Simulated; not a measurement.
## Abstraction of H: GeH3(CN) + GaHF → GeH2(CN) + GaH2F

Species: GeH3(CN), singlet; GaHF `[F][GaH]`, doublet; GeH2(CN), doublet; GaH2F `[F][GaH2]`, singlet. A radical takes H: the energy is the difference in strength between the Ge–H bond broken and the Ga–H bond made.

Shapes, held fixed at every level: PBE0-D4/def2-TZVP. Programs: an electronic-structure code. The zero-point and thermal change to 298 K, harmonic and unscaled (PBE0-D4/def2-TZVP), is -1.9 kJ/mol.

```tsv
level	kind	ΔH(298 K) (kJ/mol)	less CCSD(T)/def2-TZVPP	core time (sum over the molecules)
r2SCAN-D4/def2-TZVPP	meta-GGA	+22.3	+1.2	31 s
B3LYP-D4/def2-TZVPP	global hybrid	+25.8	+4.7	20 s
PBE0-D4/def2-TZVPP	global hybrid	+23.8	+2.7	17 s
r2SCAN0-D4/def2-TZVPP	global hybrid	+21.9	+0.8	32 s
B2PLYP/def2-TZVPP	double hybrid	+24.7	+3.6	27 s
CCSD/def2-TZVPP	coupled cluster or CI	+20.1	-1.0	–
CCSD(T)/def2-TZVPP	coupled cluster or CI	+21.1	0.0	3 min
```

The highest level, CCSD(T)/def2-TZVPP, gives ΔH(298 K) = +21.1 kJ/mol; the levels span +20.1 to +25.8. The column of differences is taken from that level and isn't an error. No measured value is set beside it here. Spin contamination: GeH2(CN) (⟨S²⟩ up to 0.80). Open shells run unrestricted. Relativity is left out for Ga, Ge. Outer-core shells of Ga, Ge are correlated, in sets that cover them unevenly. Core time is wall time times threads, on shared x86 and Arm servers, and rough.

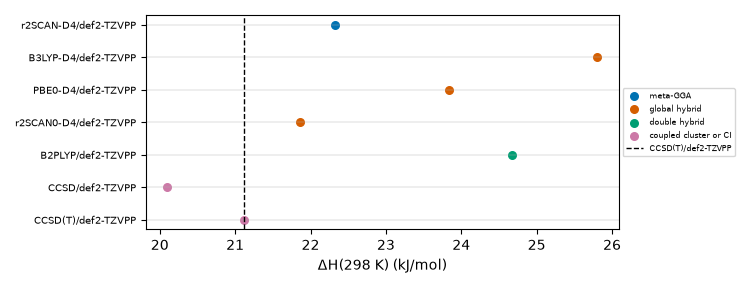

The values of the table, level by level.

Timing: 28 timed runs behind this (inputs of 3 to 6 atoms) took 1 to 60 s of wall time each (median 3.3 s), on 2 to 4 threads of Arm Neoverse V1 (where recorded). Of these: PBE0-D4/def2-TZVPP single point (4 runs), 1 to 2.7 s each; PBE0-D4/def2-TZVP vibrational analysis (4 runs), 14 to 60 s each. This isn't a like-for-like benchmark. Some hosts were shared, and the program was a development build.
